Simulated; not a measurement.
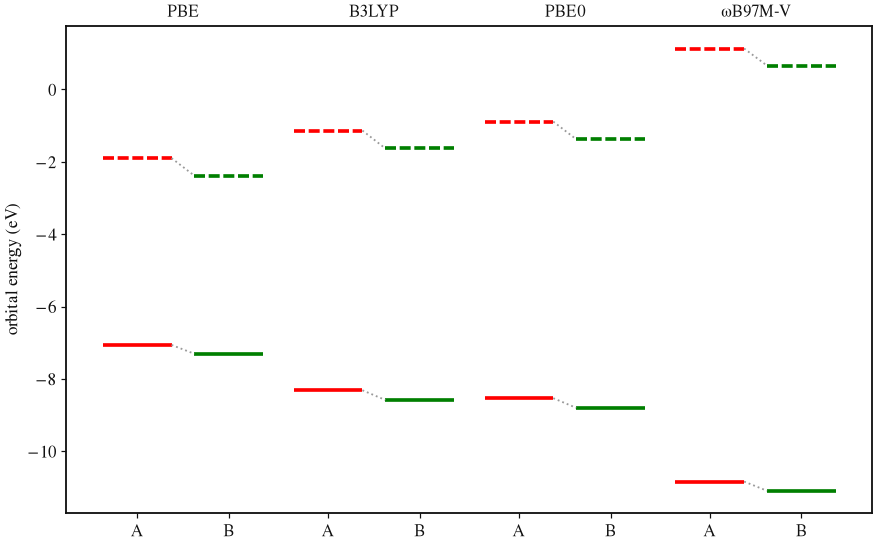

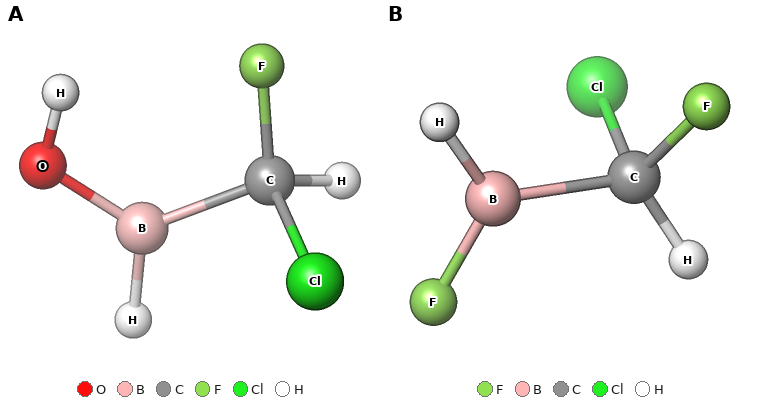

One change: A, CH₃BClFO (SMILES OB[C@@H](F)Cl), becomes B, CH₂BClF₂ (SMILES FB[C@H](F)Cl). OH on B is replaced by F. HOMO (solid) and LUMO (dashed) computed in def2-TZVPP at PBE0-D4/def2-TZVP geometries, both minima by their frequencies, gas phase. Empty levels above zero depend strongly on the basis.

What does the change do to HOMO and LUMO?

Answer. PBE: the HOMO falls by 0.24 eV, the LUMO falls by 0.49 eV, and the separation goes from 5.16 to 4.92 eV. B3LYP: the HOMO falls by 0.27 eV, the LUMO falls by 0.49 eV, and the separation goes from 7.18 to 6.95 eV. PBE0: the HOMO falls by 0.27 eV, the LUMO falls by 0.49 eV, and the separation goes from 7.64 to 7.42 eV. ωB97M-V: the HOMO falls by 0.26 eV, the LUMO falls by 0.47 eV, and the separation goes from 11.97 to 11.75 eV.

Do the functionals agree on the effect?

Answer. They agree on the direction for both levels; the HOMO shift lies between −0.27 and −0.24 eV and the LUMO shift between −0.49 and −0.47 eV, while the separations themselves differ by up to 6.8 eV between functionals.

Known limits of this run: one conformer of each flexible molecule.
